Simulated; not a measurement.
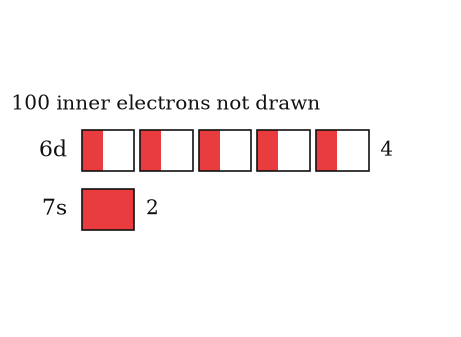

The outer shells as the input fills them: a box for each of the 2l + 1 orbitals, shaded by the share of the shell that is filled, with the electron count at the right.

# Run report: Sg, atomic calculation

- system: a free Sg atom in the configuration [Rn] 5f14 6d4 7s2.
- method: scalar-relativistic Kohn-Sham, LDA (Slater exchange, Perdew-Wang correlation), spin-unpolarised, spherical densities, finite nucleus (the in-house radial solver)

The input:
```
Z 106
configuration [Rn] 5f14 6d4 7s2
relativity scalar-relativistic
functional lda,pw
spin unpolarised
nucleus finite rms 5.9666 fm
c 137.035999084
threshold 0.01
max_iterations 85
```

Energies in input and log are in hartree, lengths in bohr (the nuclear radius in fm).

The run was one of a batch that the task file lists, launched with:
```bash
python <driver script> task.json out
```

Log:
```
1s      1   2.0000       -6085.02960552
2s      1   2.0000       -1206.18359959
2p      1   6.0000        -940.68560756
3s      1   2.0000        -317.95283464
3p      1   6.0000        -246.46514739
3d      1  10.0000        -197.71002708
4s      1   2.0000         -87.67237660
4p      1   6.0000         -64.47265740
4d      1  10.0000         -45.90647881
4f      1  14.0000         -27.86485247
5s      1   2.0000         -21.27601348
5p      1   6.0000         -13.66445511
5d      1  10.0000          -7.09749730
5f      1  14.0000          -1.09501616
6s      1   2.0000          -3.33864878
6p      1   6.0000          -1.49106211
6d      1   4.0000          -0.14317816
7s      1   2.0000          -0.25885571
Etot -40435.29305660017
Ekin 51203.32397769972
Encl -105716.94762401716
Eh 14673.644836446847
Exc -595.3142467295703
err 0.0004385172576875075
it 10
```

Outcome:

- outcome: converged
- total energy: −40435.2931 hartree
- kinetic energy: 51203.3240 hartree
- electron–nucleus energy: −105716.9476 hartree
- Hartree energy: 14673.6448 hartree
- exchange–correlation energy: −595.314247 hartree
- radius at density 0.001 e/bohr³: 4.80 bohr
- SCF iterations: 10
- hardware: 1 thread of Arm Neoverse V2, 23 GiB of memory available, shared host

What is odd here:

A numerical setting was moved from its usual value: convergence threshold tolx = 0.01. The program ran to the end, and its total energy equals that of the same run with the usual input (−40435.29306 hartree) within 10⁻⁵ hartree, so the oddity leaves no trace in it.

Of two timed runs behind this, the shorter took 0.14 s of wall time and the longer 0.19 s, on one thread of Arm Neoverse V2. The machines were shared with other jobs.
